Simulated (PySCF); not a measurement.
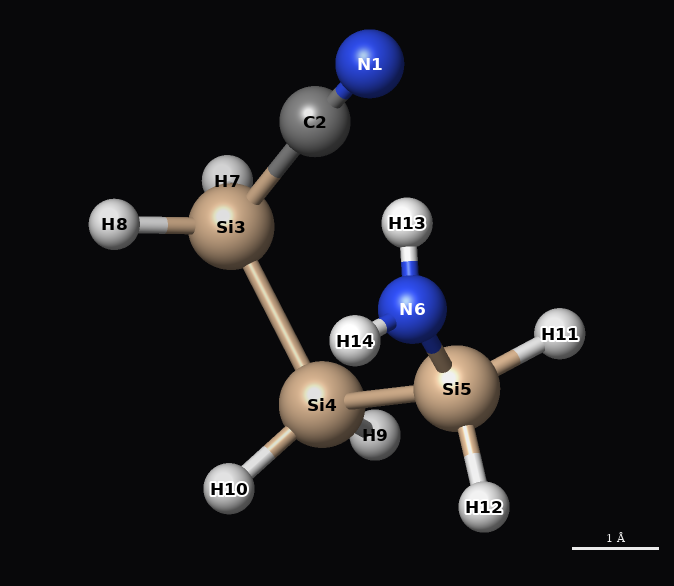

Orthographic view with a scale bar. Computed geometry: PBE0-D3(BJ)/def2-SVP optimisation. No frequency run is at hand to confirm it as a minimum.

Reconstruct the coordinates (Å) as seen: x to the right, y up, z towards the viewer, origin at the mean of the atomic positions.

```xyz
14
CH8N2Si3
N    0.27   2.81   0.40
C   -0.38   2.13  -0.29
Si  -1.36   0.90  -1.30
Si  -0.29  -1.19  -1.05
Si   1.29  -1.00   0.71
N    0.77  -0.07   2.07
H   -1.40   1.44  -2.69
H   -2.73   0.93  -0.71
H    0.33  -1.54  -2.37
H   -1.38  -2.17  -0.77
H    2.49  -0.36   0.11
H    1.61  -2.39   1.17
H    0.70   0.94   1.98
H    0.09  -0.44   2.73
```

The PBE0-D3(BJ)/def2-SVP geometry optimisation behind this (14 atoms in its input) needed 90 s of wall time on one thread (processor not recorded).
